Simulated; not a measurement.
# Work function of Cu(533)

A slab of Cu(533) between vacuum on both sides (PBE, 24 × 8 k-points in the plane). The curve is the electrostatic potential energy of an electron, averaged over planes parallel to the surface; zero is the Fermi level.

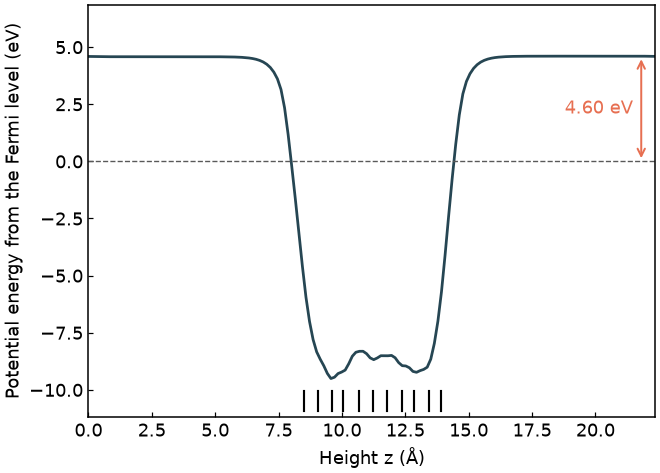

Away from the slab the potential is flat, and its height above the Fermi level is the work function: 4.60 eV on the upper face and 4.58 eV on the lower one. The ticks at the foot mark the 11 atomic layers, 5.4 Å from the first to the last. Near the lower face the layers keep the bulk's spacing, near the upper one they are relaxed. Near the atoms the curve depends on how their cores are smoothed; only its flat parts count here.

Unless a measurement is named, the values are calculated.

Cost of the run (SCF and DOS, PBE, Cu, 11 atoms, k-mesh 24×8×1, cutoff 420 eV): 6.6 min of wall time on 4 threads of Arm Neoverse V1, shared host.
